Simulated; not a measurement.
A series of calculations on Re₁₂Se

**1. Relaxation**

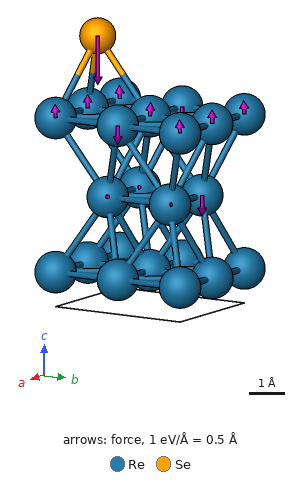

Starting geometry of a slab of composition Re₁₂Se with the computed forces as purple arrows. Style: ball-and-stick. Shown: the cell of the calculation, outlined in the plane, without the vacuum, slightly off an axis.

It is Se on Re(0001), set down by a guess. The run prepares the start of a later molecular dynamics calculation, from a guessed geometry. 4 atoms are held fixed.

These are results of an electronic-structure code, DFT PBE, scalar-relativistic, plane waves, PAW, not measurements. Set-up: plane-wave cutoff 420 eV; k-point mesh 3 × 3 × 1; occupations fermi dirac; smearing width 0.1 eV; no spin polarisation; atoms relaxed in a fixed cell; force threshold 0.08 eV/Å; at most 25 steps.

Question: Is this structure relaxed? If not, where do the atoms go?

Answer: It isn't relaxed: the largest force vector, on the Se atom, is 2.89 eV/Å. The atoms end up moving mostly along the starting forces (cosine between the two patterns 0.88). After 4 geometry steps the energy has fallen by 0.901 eV per cell of the calculation. Largest force component: 2.9 eV/Å at the start, 0.051 eV/Å at the end. The Se atom moves most: 0.36 Å along the normal (−c). Largest moves by element: Se 0.36 Å, Re 0.21 Å. The cell doesn't change. Near-neighbour distances that change, for instance: Re–Se 2.776 → 2.514 Å, Re–Re 2.740 → 2.596 Å, Re–Re 2.740 → 2.867 Å, Re–Re 2.740 → 2.622 Å. Bond angles that change, for instance: Re–Se–Re 59.7° → 68.4°.

Limits of the set-up: the k-point mesh is coarse for a cell with partly filled bands; the periodic images lie only 5.5 Å apart, so the values are limited by the cell's size.

**2. Dynamics**

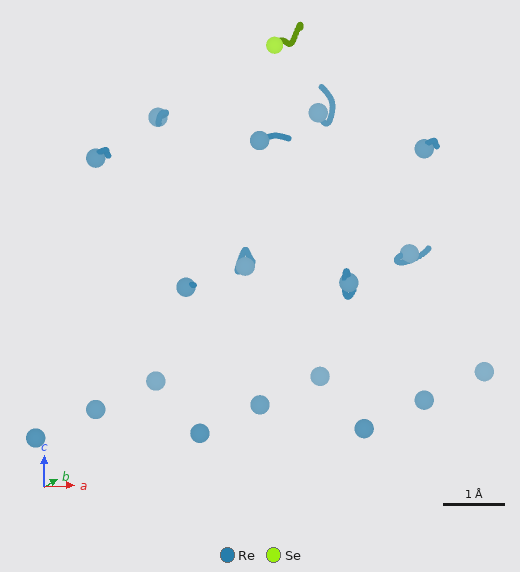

Molecular dynamics of Se on Re(0001) (13 atoms in the cell), 240 fs long. Dots mark each atom's position at evenly spaced times, in the colour of its element; spheres stand at the starting positions. Fixed atoms have no trace. Seen slightly off an axis in the simulation cell, with the vacuum cut short.

Method: DFT PBE, scalar-relativistic, plane waves, PAW. Settings: plane-wave cutoff 420 eV; k-point mesh 3 × 3 × 1; Fermi-Dirac smearing 0.1 eV; 4 atoms held fixed; Nosé-Hoover thermostat (NVT); set temperature 1200 K; time step 3 fs; thermostat time 50.0 fs.

How do the atoms move?

Answer. Root-mean-square distances from the starting positions over the second half, with the common drift of all atoms taken out: Se 0.44 Å, Re 0.27 Å. Against the typical shortest distance between atoms in the first frame, about 2.6 Å these are wide excursions, but the first-neighbour bonds of the start all hold: the network flexes, or its layers or units shift against each other, without breaking.

Limits of the set-up: the k-point mesh is coarse for a cell with partly filled bands; the periodic images lie only 5.5 Å apart, so the values are limited by the cell's size.

The run took 11 min on 2 threads of Arm Neoverse V1 (shared host), peak memory 1 GiB.

**3. Dynamics**

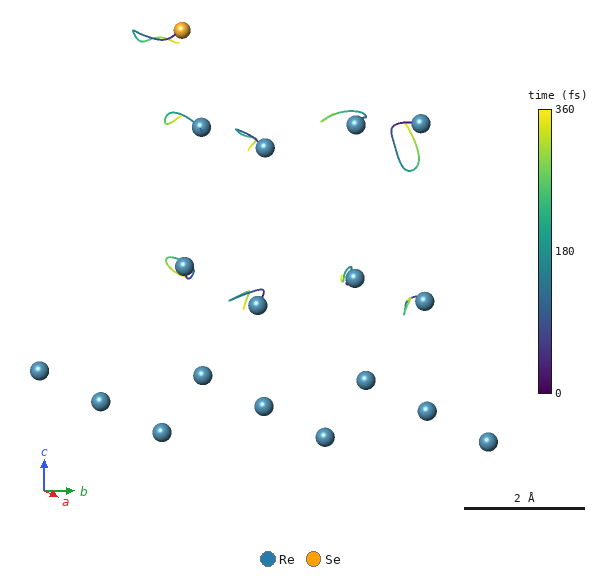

A Born-Oppenheimer molecular dynamics run of Se on Re(0001) (13 atoms in the cell), 360 fs long. It starts from the last geometry of an earlier run, with fresh velocities. Lines trace each atom's path, coloured by time; spheres stand at the starting positions. Fixed atoms have no trace. Seen slightly off an axis in the simulation cell, with the vacuum cut short.

Theory: DFT PBE, scalar-relativistic, plane waves, PAW. Settings: plane-wave cutoff 420 eV; k-point mesh 3 × 3 × 1; Fermi-Dirac smearing 0.1 eV; 4 atoms held fixed; constant energy (NVE); velocities drawn for 2400 K; time step 3 fs.

**What do the traces tell about the motion?**

Root-mean-square distances from the starting positions over the second half, with the common drift of all atoms taken out: Se 0.76 Å, Re 0.50 Å. Against the typical shortest distance between atoms in the first frame, about 2.6 Å these are wide excursions, but the first-neighbour bonds of the start all hold: the network flexes, or its layers or units shift against each other, without breaking.

Limits of the set-up: the k-point mesh is coarse for a cell with partly filled bands; the periodic images lie only 5.5 Å apart, so the values are limited by the cell's size.
